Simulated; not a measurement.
# Simulated STM of V monolayer on Mo(100), started ferromagnetic

What would an STM show on V monolayer on Mo(100), started ferromagnetic at several biases?

Main program and level: unnamed code; plane-wave DFT, PBE, built-in PAW, in the first sound run; inputs show where later runs differ.

**1. Set-up**

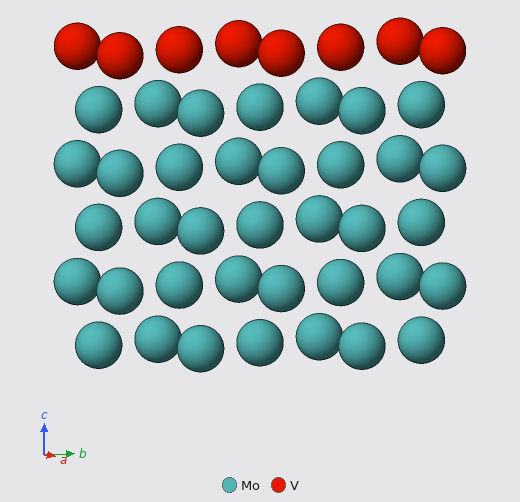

The starting structure, seen from the side, with the c axis up (molybdenum teal, vanadium red). 1×2×1 cells are drawn. Some periodic images of atoms are drawn too.

The cell holds 12 atoms: 10 Mo and 2 V. Cell: a = 4.455 Å, b = 4.455 Å, c = 24.869 Å, α = 90.0°, β = 90.0°, γ = 90.0°. Vacuum lies along c.

**2. Relaxing the slab**

The structure is relaxed first, because levels and dipoles at a surface follow the positions of the outer atoms.

input.yaml

```yaml
crystal:
  lattice:
    - [4.4547727215, 0.0, 0.0]
    - [0.0, 4.4547727215, 0.0]
    - [0.0, 0.0, 24.8688636364]
  atoms:
    - { symbol: Mo, position: [0.0, 0.5, 0.3417928589] }
    - { symbol: Mo, position: [0.5, 0.0, 0.3417928589] }
    - { symbol: Mo, position: [0.0, 0.0, 0.4051250651] }
    - { symbol: Mo, position: [0.5, 0.5, 0.4051250651] }
    - { symbol: Mo, position: [0.0, 0.5, 0.4684572713] }
    - { symbol: Mo, position: [0.5, 0.0, 0.4684572713] }
    - { symbol: Mo, position: [0.0, 0.0, 0.5317894775] }
    - { symbol: Mo, position: [0.5, 0.5, 0.5317894775] }
    - { symbol: Mo, position: [0.0, 0.5, 0.5951216837] }
    - { symbol: Mo, position: [0.5, 0.0, 0.5951216837] }
    - { symbol: V, position: [0.0, 0.0, 0.6582071411], spin: 3.0 }
    - { symbol: V, position: [0.5, 0.5, 0.6582071411], spin: 3.0 }
magnetization:
  spin_polarized: true
kpoints:
  mp_grid: { grid: [6, 6, 1] }
hamiltonian:
  xc: pbe
scf:
  occupations: { method: fermi_dirac, width: 0.1 }
  convergence: { dr2_threshold: 1.0e-08 }
efield:
  axis: 3
  dipole_correction: true
  ramp_position: 0.97
  ramp_width: 0.06
relax:
  f_tol: 0.015
  max_steps: 90
  constraints: [{ sites: [0, 1, 2, 3] }]
output:
  write_potential: true
  write_density: true
  volumetric_format: npy
```

Launch:

```sh
> dft run input.yaml --threads 4 --pin off --max-ram 6144MiB --backend cpu --events-out ev --progress --plain --runs-dir out
```

Numbers of over 12 decimals in the logs are rounded to 6 here.

What it wrote:

```text
Engine: dft, aarch64-unknown-linux-gnu
Pseudopotentials: kind: paw
Pseudopotential: Mo, paw, valence charge 14, recommended cutoff 420 eV (normal), Mo.paw
Pseudopotential: V, paw, valence charge 13, recommended cutoff 420 eV (normal), V.paw
Functional definition: PBE
  parameter kappa = 0.804
  parameter beta = 0.066725
  exchange = pbe_x(kappa = kappa, mu = beta*pi^2/3)
  correlation = pbe_c(beta = beta)
Crystal: 12 atoms, lattice volume = 493.523 Å³
Basis set: ecut = 420 eV, 9723 PW (Γ), exchange–correlation on 60×60×360 points (8 copies of the dense FFT grid, shifted against one another)
Bands: 104, of which v1, the nominal top of the filled ones, is band 83 counted from 1 (82 counted from 0)
Symmetry: 16 space group operations
k-points: 10 of 36
Non-local potential: Mo, projectors of the file, l = 0: 3, l = 1: 2, l = 2: 2, l = 3: 1
Non-local potential: V, projectors of the file, l = 0: 3, l = 1: 2, l = 2: 3, l = 3: 1
PAW form: soft (Blöchl's): semilocal exchange-correlation on the pseudo side does not see the compensation charge
PAW one-centre angular grid: Mo, 590 points (default); XC on 64 Gauss nodes
PAW one-centre angular grid: V, 590 points (default); XC on 64 Gauss nodes
Initial density: superposition of atomic densities (neutral atoms: chi_scale 0, normalization atom)
Starting moments: Σ|m| = 6 μB on 2 of 12 sites
Initial wavefunctions: pseudopotential atomic-orbital guess
Functional: x = pbe(κ = 0.804, μ = 0.219515), c = pbe(β = 0.066725)
SCF iter   1: F=—  HF=-55386.414457 eV  |F-HF|=—  |Δ(HF+E_count)|=         —  Δρ=3.61e-2 (↑3.61e-2 ↓3.56e-2)  dr2=1.33e2  dr2_m=7.28e-1  M=4.008 μB ∫|m|=5.556 μB  β_m=0.90  ethr=3.10e-3  p=-0.000 e·Å  D=-4.82e-7 V/Å  ΔV_dip=0.00 eV  dr2_dipole=3.48e1  V_vac-E_F(+/−)=6.26/6.26 eV  ⟨swp⟩=9.3  Hψ=9954  notcnv=0
Mixer restart at iter 1: flushing history
efield: sawtooth ramp at fractional position 0.9700 (set: `efield.ramp_position`, or a place that a band, a saddle search or an elastic batch's reference lends), width 0.0600; the density the first Hamiltonian is built on has a dipole p = -0.000 e·Å; the dipole correction subtracts the counter field D = -4.82e-7 V/Å, which shifts the + side's vacuum level by +0.00 eV against the − side's; the planar-averaged density in the ramp window peaks in size at 3.1e-6 e/Å³
preconditioner: auto → LDOS  [metal: Δε(μ)=0.027 eV  Ē_g=4.464 eV  σ=0.100 eV  W_gap=0.07  n_scr=114 (ndim 8)  ℏωp=14.0 eV  f_vac=0.531  D(μ)=11.46/eV (n_scr^D=72)]
spin=Collinear: LDOS preconditioning applied to the charge; magnetization (m = ρ↑ − ρ↓) channel mixes plain (no charge-response kernel on spin).
SCF iter   2: F=—  HF=-55379.681617 eV  |F-HF|=—  |Δ(HF+E_count)|=    6.73e0  Δρ=2.10e-2 (↑2.10e-2 ↓2.09e-2)  dr2=5.00e1  dr2_m=4.80e-2  M=3.750 μB ∫|m|=5.617 μB  β_m=0.48  ethr=3.10e-3  p=-0.016 e·Å  D=-5.75e-3 V/Å  ΔV_dip=0.14 eV  dr2_dipole=1.24e1  V_vac-E_F(+/−)=5.27/5.13 eV  ⟨swp⟩=4.0  Hψ=4738  notcnv=0  defer=1
density mixer auto → msr1: a metal under ldos (density of states about μ 1.94 of a free-electron gas's, 114 screened modes)
SCF iter   3: F=—  HF=-55377.161956 eV  |F-HF|=—  |Δ(HF+E_count)|=    2.52e0  Δρ=7.58e-3 (↑6.07e-3 ↓7.58e-3)  dr2=9.15e-1  dr2_m=9.00e-2  M=3.462 μB ∫|m|=5.592 μB  β_m=0.62  ethr=3.10e-3  p=-0.019 e·Å  D=-7.09e-3 V/Å  ΔV_dip=0.18 eV  dr2_dipole=4.76e-1  V_vac-E_F(+/−)=3.69/3.51 eV  ⟨swp⟩=4.3  Hψ=4823  notcnv=0
SCF iter   4: F=—  HF=-55377.402219 eV  |F-HF|=—  |Δ(HF+E_count)|=   2.40e-1  Δρ=2.58e-3 (↑2.58e-3 ↓2.57e-3)  dr2=2.24e-1  dr2_m=5.96e-3  M=3.504 μB ∫|m|=5.468 μB  β_m=0.71  ethr=5.52e-4  p=0.028 e·Å  D=1.02e-2 V/Å  ΔV_dip=-0.25 eV  dr2_dipole=7.22e-3  V_vac-E_F(+/−)=3.67/3.92 eV  ⟨swp⟩=2.9  Hψ=3272  notcnv=0
SCF iter   5: F=—  HF=-55377.469723 eV  |F-HF|=—  |Δ(HF+E_count)|=         —  Δρ=2.70e-3 (↑2.70e-3 ↓1.78e-3)  dr2=1.91e-2  dr2_m=2.09e-2  M=3.360 μB ∫|m|=5.147 μB  β_m=0.71  ethr=1.35e-4  p=0.041 e·Å  D=1.52e-2 V/Å  ΔV_dip=-0.38 eV  dr2_dipole=2.31e-3  V_vac-E_F(+/−)=3.54/3.92 eV  ⟨swp⟩=2.0  Hψ=2975  notcnv=0
SCF iter   6: F=—  HF=-55377.470620 eV  |F-HF|=—  |Δ(HF+E_count)|=   8.97e-4  Δρ=8.35e-4 (↑7.01e-4 ↓8.35e-4)  dr2=3.09e-3  dr2_m=2.23e-3  M=3.381 μB ∫|m|=5.103 μB  β_m=0.79  ethr=1.15e-5  p=0.045 e·Å  D=1.63e-2 V/Å  ΔV_dip=-0.41 eV  dr2_dipole=1.27e-4  V_vac-E_F(+/−)=3.50/3.91 eV  ⟨swp⟩=3.3  Hψ=4331  notcnv=0
SCF iter   7: F=—  HF=-55377.471207 eV  |F-HF|=—  |Δ(HF+E_count)|=   5.87e-4  Δρ=5.69e-4 (↑5.69e-4 ↓3.14e-4)  dr2=2.31e-3  dr2_m=7.70e-4  M=3.365 μB ∫|m|=5.041 μB  β_m=0.90  ethr=1.86e-6  p=0.045 e·Å  D=1.66e-2 V/Å  ΔV_dip=-0.41 eV  dr2_dipole=5.35e-5  V_vac-E_F(+/−)=3.51/3.92 eV  ⟨swp⟩=2.5  Hψ=3493  notcnv=0
SCF iter   8: F=—  HF=-55377.471239 eV  |F-HF|=—  |Δ(HF+E_count)|=   3.21e-5  Δρ=1.22e-4 (↑8.79e-5 ↓1.22e-4)  dr2=9.88e-4  dr2_m=2.98e-5  M=3.361 μB ∫|m|=5.002 μB  β_m=0.84  ethr=1.39e-6  p=0.045 e·Å  D=1.67e-2 V/Å  ΔV_dip=-0.41 eV  dr2_dipole=4.77e-4  V_vac-E_F(+/−)=3.53/3.94 eV  ⟨swp⟩=2.0  Hψ=3551  notcnv=0
SCF iter   9: F=—  HF=-55377.471211 eV  |F-HF|=—  |Δ(HF+E_count)|=   2.81e-5  Δρ=7.53e-5 (↑7.53e-5 ↓3.68e-5)  dr2=3.35e-4  dr2_m=6.33e-6  M=3.359 μB ∫|m|=4.991 μB  β_m=0.82  ethr=5.95e-7  p=0.046 e·Å  D=1.68e-2 V/Å  ΔV_dip=-0.42 eV  dr2_dipole=1.48e-4  V_vac-E_F(+/−)=3.53/3.95 eV  ⟨swp⟩=2.0  Hψ=2744  notcnv=0
SCF iter  10: F=—  HF=-55377.471218 eV  |F-HF|=—  |Δ(HF+E_count)|=   6.30e-6  Δρ=2.17e-5 (↑2.17e-5 ↓1.68e-5)  dr2=5.17e-5  dr2_m=3.26e-7  M=3.361 μB ∫|m|=4.989 μB  β_m=0.71  ethr=2.02e-7  p=0.046 e·Å  D=1.68e-2 V/Å  ΔV_dip=-0.42 eV  dr2_dipole=1.88e-5  V_vac-E_F(+/−)=3.54/3.95 eV  ⟨swp⟩=1.9  Hψ=2733  notcnv=0
SCF iter  11: F=—  HF=-55377.471214 eV  |F-HF|=—  |Δ(HF+E_count)|=   3.40e-6  Δρ=1.11e-5 (↑1.11e-5 ↓6.35e-6)  dr2=2.84e-6  dr2_m=1.76e-7  M=3.361 μB ∫|m|=4.988 μB  β_m=0.68  ethr=3.12e-8  p=0.046 e·Å  D=1.69e-2 V/Å  ΔV_dip=-0.42 eV  dr2_dipole=7.07e-7  V_vac-E_F(+/−)=3.54/3.96 eV  ⟨swp⟩=2.0  Hψ=2951  notcnv=0
SCF iter  12: F=—  HF=-55377.471214 eV  |F-HF|=—  |Δ(HF+E_count)|=   2.10e-7  Δρ=7.38e-6 (↑7.38e-6 ↓3.05e-6)  dr2=1.01e-6  dr2_m=8.16e-8  M=3.361 μB ∫|m|=4.988 μB  β_m=0.63  ethr=1.71e-9  p=0.046 e·Å  D=1.69e-2 V/Å  ΔV_dip=-0.42 eV  dr2_dipole=4.39e-7  V_vac-E_F(+/−)=3.54/3.96 eV  ⟨swp⟩=3.4  Hψ=4034  notcnv=0
SCF iter  13: F=—  HF=-55377.471214 eV  |F-HF|=—  |Δ(HF+E_count)|=   4.17e-8  Δρ=3.39e-6 (↑3.39e-6 ↓1.40e-6)  dr2=4.19e-7  dr2_m=1.83e-8  M=3.361 μB ∫|m|=4.988 μB  β_m=0.82  ethr=6.08e-10  p=0.046 e·Å  D=1.69e-2 V/Å  ΔV_dip=-0.42 eV  dr2_dipole=2.52e-7  V_vac-E_F(+/−)=3.54/3.96 eV  ⟨swp⟩=1.9  Hψ=2320  notcnv=0
[...]
SCF iter   5: F=—  HF=-55377.759222 eV  |F-HF|=—  |Δ(HF+E_count)|=   8.47e-6  Δρ=2.75e-5 (↑2.75e-5 ↓2.15e-5)  dr2=1.17e-5  dr2_m=2.57e-6  M=2.619 μB ∫|m|=3.853 μB  β_m=0.52  ethr=3.19e-8  p=0.042 e·Å  D=1.53e-2 V/Å  ΔV_dip=-0.38 eV  dr2_dipole=5.28e-6  V_vac-E_F(+/−)=3.57/3.95 eV  ⟨swp⟩=2.5  Hψ=2885  notcnv=0
SCF iter   6: F=—  HF=-55377.759222 eV  |F-HF|=—  |Δ(HF+E_count)|=   1.40e-8  Δρ=2.22e-5 (↑2.22e-5 ↓1.48e-5)  dr2=2.35e-6  dr2_m=1.49e-6  M=2.619 μB ∫|m|=3.852 μB  β_m=0.76  ethr=7.07e-9  p=0.042 e·Å  D=1.53e-2 V/Å  ΔV_dip=-0.38 eV  dr2_dipole=8.66e-7  V_vac-E_F(+/−)=3.57/3.95 eV  ⟨swp⟩=2.0  Hψ=2471  notcnv=0
SCF iter   7: F=—  HF=-55377.759223 eV  |F-HF|=—  |Δ(HF+E_count)|=   1.64e-6  Δρ=9.00e-6 (↑9.00e-6 ↓7.35e-6)  dr2=3.40e-7  dr2_m=2.59e-7  M=2.618 μB ∫|m|=3.850 μB  β_m=0.88  ethr=1.41e-9  p=0.042 e·Å  D=1.53e-2 V/Å  ΔV_dip=-0.38 eV  dr2_dipole=2.04e-9  V_vac-E_F(+/−)=3.57/3.95 eV  ⟨swp⟩=2.7  Hψ=3085  notcnv=0
SCF iter   8: F=—  HF=-55377.759224 eV  |F-HF|=—  |Δ(HF+E_count)|=   2.90e-7  Δρ=4.42e-6 (↑4.42e-6 ↓3.30e-6)  dr2=4.38e-7  dr2_m=2.20e-8  M=2.618 μB ∫|m|=3.849 μB  β_m=0.80  ethr=2.05e-10  p=0.042 e·Å  D=1.53e-2 V/Å  ΔV_dip=-0.38 eV  dr2_dipole=3.82e-10  V_vac-E_F(+/−)=3.57/3.95 eV  ⟨swp⟩=3.0  Hψ=4359  notcnv=0
SCF iter   9: F=—  HF=-55377.759224 eV  |F-HF|=—  |Δ(HF+E_count)|=   1.99e-9  Δρ=1.81e-6 (↑1.81e-6 ↓9.89e-7)  dr2=4.47e-8  dr2_m=5.01e-9  M=2.617 μB ∫|m|=3.849 μB  β_m=0.72  ethr=2.05e-10  p=0.042 e·Å  D=1.53e-2 V/Å  ΔV_dip=-0.38 eV  dr2_dipole=2.27e-9  V_vac-E_F(+/−)=3.57/3.95 eV  ⟨swp⟩=2.4  Hψ=2968  notcnv=0
SCF iter  10: F=—  HF=-55377.759224 eV  |F-HF|=—  |Δ(HF+E_count)|=   2.28e-9  Δρ=6.52e-7 (↑6.52e-7 ↓4.23e-7)  dr2=1.11e-8  dr2_m=8.56e-10  M=2.617 μB ∫|m|=3.849 μB  β_m=0.76  ethr=2.69e-11  p=0.042 e·Å  D=1.53e-2 V/Å  ΔV_dip=-0.38 eV  dr2_dipole=3.23e-9  V_vac-E_F(+/−)=3.57/3.95 eV  ⟨swp⟩=2.9  Hψ=3167  notcnv=0
SCF iter  11: F=—  HF=-55377.759224 eV  |F-HF|=—  |Δ(HF+E_count)|=   2.55e-9  Δρ=3.52e-7 (↑2.25e-7 ↓3.52e-7)  dr2=1.65e-9  dr2_m=2.38e-10  M=2.617 μB ∫|m|=3.849 μB  β_m=0.68  ethr=6.67e-12  p=0.042 e·Å  D=1.53e-2 V/Å  ΔV_dip=-0.38 eV  dr2_dipole=5.40e-13  V_vac-E_F(+/−)=3.57/3.95 eV  ⟨swp⟩=2.5  Hψ=3026  notcnv=0
SCF iter  12: F=—  HF=-55377.759224 eV  |F-HF|=—  |Δ(HF+E_count)|=  1.02e-10  Δρ=4.72e-7 (↑4.72e-7 ↓2.16e-7)  dr2=1.28e-8  dr2_m=1.66e-10  M=2.617 μB ∫|m|=3.849 μB  β_m=0.84  ethr=1.00e-12  p=0.042 e·Å  D=1.53e-2 V/Å  ΔV_dip=-0.38 eV  dr2_dipole=5.41e-9  V_vac-E_F(+/−)=3.57/3.95 eV  ⟨swp⟩=2.7  Hψ=3391  notcnv=0
SCF iter  13: F=-55377.759224 eV  HF=-55377.759224 eV  |F-HF|=8.73e-10  |Δ(HF+E_count)|=   2.56e-9  Δρ=1.09e-7 (↑1.09e-7 ↓9.70e-8)  dr2=5.32e-10  dr2_m=4.26e-11  M=2.617 μB ∫|m|=3.849 μB  ethr=1.00e-12  p=0.042 e·Å  D=1.53e-2 V/Å  ΔV_dip=-0.38 eV  dr2_dipole=2.61e-10  V_vac-E_F(+/−)=3.57/3.95 eV  ⟨swp⟩=5.5  Hψ=10831  notcnv=0
SCF 5 converged in 13 iterations: F = -55377.759224 eV  dr2 = 5.32e-10
relax step   5: F+E_penalty+E_count = -55377.75922358 eV  Δ(F+E_penalty+E_count) = -9.039e-4 eV  max|allowed force component| = 1.079e-2 eV/Å  Δτ_max = 0.0066 Å  (13 SCF iters, accepted)
NSCF: frozen V_eff on 10 k-points
the band table was solved once a step of the walk had ended and its energy, with any forces and stress, was formed, with the checks that follow a solve (8982 applications of the Hamiltonian). They found nothing against the state; the energy, forces and stress were not computed again (output.eigenvalues in the input reference)
WARN: The output density's exchange-correlation potential varies sharply where the density is thin. Do not read a vacuum level from v_tot or v_xc, or from such a field of the output density. On a cell that repeats whose density bears no net charge and no dipole along the vacuum's axis use v_es (v_loc + v_h of the components); under efield.dipole_correction with no amplitude use v_es + v_field, which holds any externa [...]
SCF converged after 13 iterations
Magnetization: 2.6175 μB (84.3087 up, 81.6913 down)
Absolute magnetization: 3.8512 μB (∫|ρ↑−ρ↓|, with the PAW one-centre terms)
Spin contamination: 0.4813 ħ² per cell (⟨S²⟩ above its minimum at these occupations)
Per-site moments (μB) at R_I (Å): [(-0.00651787, 1.125292), (-0.00651787, 1.125292), (0.00684891, 1.123012), (0.00684891, 1.123012), (0.025363, 1.123012), (0.025363, 1.123012), (0.049543, 1.127297), (0.049543, 1.127297), (-0.207495, 1.074886), (-0.207495, 1.074886), (1.229639, 1.074886), (1.229639, 1.074886)]
Free energy (F): -55377.759224 eV
Harris-Foulkes:  -55377.759224 eV  (|F-HF|=8.73e-10)
Internal energy: -55377.342997 eV  (E = F + TS)
E sigma→0 (E₀):  -55377.551111 eV
Entropy (-TS):   -0.416226 eV (-34.686 meV/atom)
Fermi energy:    5.286518 eV
Dipole field:    D = 0.015273 V/Å  (p = 0.041656 e·Å, saw-weighted, corrected)
Work function:   Φ+ = 3.5702 eV   Φ− = 3.9500 eV
Levels:          The Fermi level and band energies are counted from a zero that moves with the ramp; work functions are not
--- Per-component energies (eV) ---
  E_band       = -3309.775928
  E_kinetic    = 5065.273305
  E_local      = -216544.089638  (includes V_loc(G=0)·N_el)
  E_nonlocal   = 1346.633566
  E_hartree    = 105633.637863
  E_xc         = -2084.522261
  E_vxc        = -2605.453097  (∫ρ·V_xc dr)
  E_paw        = -34241.249966  (= ΣΔE_a)
  E_vpaw       = -1839.598979  (= ΣTr[D̂ρ^β])
  E_aug_tail   = 0.000971  (compensation charges beyond the density's cutoff)
  E_efield     = 0.000318  (sawtooth field / dipole correction)
  E_vefield    = 0.182559  (∫n·V_field dr)
  E_ewald      = 85446.972843
  E_smearing   = -0.416226  (= −TS)
  E_closure    = 0.000000  (closes the sum)
  Σ components = -55377.759224   (vs F -55377.759224, Δ=0.00e0)
--- Forces (eV/Å), atoms counted from 1 ---
  atom   1  Mo    -0.00000000    -0.00000000     1.39949866
  atom   2  Mo     0.00000000     0.00000000     1.39949866
  atom   3  Mo    -0.00000000     0.00000000    -1.39011660
  atom   4  Mo    -0.00000000     0.00000000    -1.39011660
  atom   5  Mo     0.00000000     0.00000000    -0.01078827
  atom   6  Mo     0.00000000     0.00000000    -0.01078827
  atom   7  Mo     0.00000000    -0.00000000    -0.00675479
  atom   8  Mo     0.00000000     0.00000000    -0.00675479
  atom   9  Mo     0.00000000    -0.00000000     0.00836885
  atom  10  Mo     0.00000000     0.00000000     0.00836885
  atom  11  V      0.00000000     0.00000000    -0.00021429
  atom  12  V      0.00000000    -0.00000000    -0.00021429
  max |Σ_I F_I| component: 1.29e-5 eV/Å
--- Band table (eV; the first three rows and the last of 20) ---
  k-point 0 ↑: bands = [... 79 lower, 4.9098, 5.0704, 5.1040, 5.1040, 5.2571, 5.5748, 5.5748, 5.7246, ... 17 higher]
  k-point 1 ↑: bands = [... 79 lower, 4.7267, 4.9614, 4.9686, 5.1960, 5.2937, 5.6081, 5.7194, 5.9147, ... 17 higher]
  k-point 2 ↑: bands = [... 79 lower, 4.8585, 4.8647, 4.9977, 5.0150, 5.1833, 5.2653, 5.4776, 5.5819, ... 17 higher]
  k-point 9 ↓: bands = [... 79 lower, 4.8940, 5.2590, 5.2590, 5.5182, 5.5182, 5.8262, 5.8262, 6.2397, ... 17 higher]
--- Relaxed structure (5 steps of the walk, 5 accepted, 0 SCFs on fresh bases) ---
  F+E_penalty+E_count = -55377.75922358 eV   max|allowed force component| = 1.079e-2 eV/Å
  atoms:
    - { symbol: Mo, position: [0.0, 0.5, 0.341793] }
    - { symbol: Mo, position: [0.5, 0.0, 0.341793] }
    - { symbol: Mo, position: [0.0, 0.0, 0.4051250651] }
    - { symbol: Mo, position: [0.5, 0.5, 0.4051250651] }
    - { symbol: Mo, position: [0, 0.5, 0.468072] }
    - { symbol: Mo, position: [0.5, 0, 0.468072] }
    - { symbol: Mo, position: [0, 0, 0.531742] }
    - { symbol: Mo, position: [0.5, 0.5, 0.531742] }
    - { symbol: Mo, position: [0, 0.5, 0.596272] }
    - { symbol: Mo, position: [0.5, 0, 0.596272] }
    - { symbol: V, position: [0, 0, 0.650652] }
    - { symbol: V, position: [0.5, 0.5, 0.650652] }
```

Run time: 3.7 min. Hardware: 4 threads of Arm Neoverse V1, shared host; peak memory 1.7 GiB.

Relaxation path:

| step | energy less that of the first step (eV) | largest force component (eV/Å) |
| --- | --- | --- |
| 1 | 0.0000 | 1.2388 |
| 2 | -0.2237 | 0.6355 |
| 3 | -0.2702 | 0.1386 |
| 4 | -0.2871 | 0.0823 |
| 5 | -0.2880 | 0.0108 |

Forces are held to the 16 operations that the run works with; a distortion that breaks them can't arise in this run.

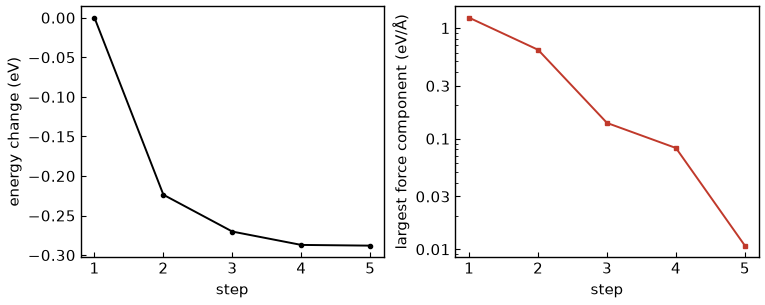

Energy and largest force along the relaxation.

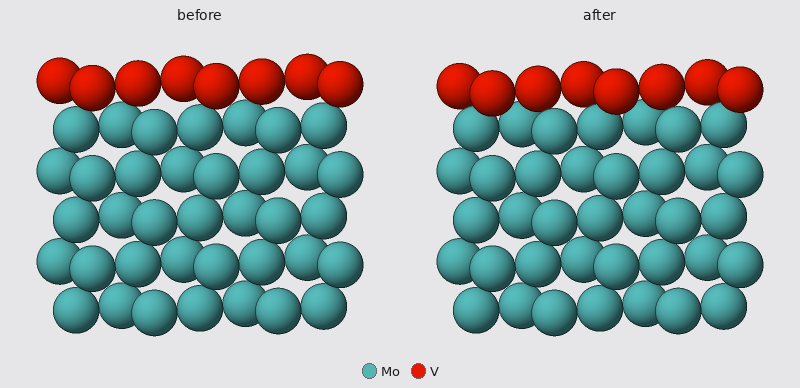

The structure before and after the relaxation, drawn at the same scale.

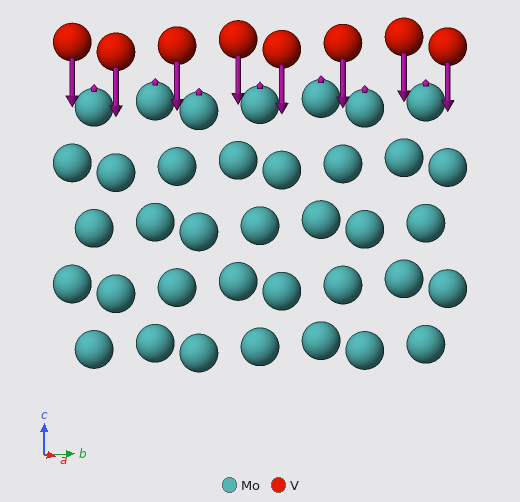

Displacements in the relaxation, exaggerated; the longest in the cell stands for 0.19 Å. 1×2×1 cells are drawn. Some periodic images of atoms are drawn too.

The atoms that moved most (Å):

| atom | dx | dy | dz | length |
| --- | --- | --- | --- | --- |
| V11 | 0.000 | 0.000 | -0.188 | 0.188 |
| V12 | 0.000 | 0.000 | -0.188 | 0.188 |
| Mo9 | 0.000 | 0.000 | 0.029 | 0.029 |
| Mo10 | 0.000 | 0.000 | 0.029 | 0.029 |
| Mo6 | 0.000 | 0.000 | -0.010 | 0.010 |
| Mo5 | 0.000 | 0.000 | -0.010 | 0.010 |

Numbers from this step:

```
energy at zero smearing        : -55377.5511 eV
total moment                   : 2.617 μB
work function, upper face      : 3.570 eV
work function, lower face      : 3.950 eV
dipole along the normal        : 0.04166 e·Å
step between the vacuum levels : -0.3798 eV
```

[end of part 1 of 3]

[Logs are printed without paths, hosts, clocks, repeated set-up lines and the standing remarks that a program may print on its own settings, such as how far it seeks lower states.]

[Hosts, paths, dates, database ids (printed as entryN), source tags and the programs' standing remarks are cut or masked in the printed files.]
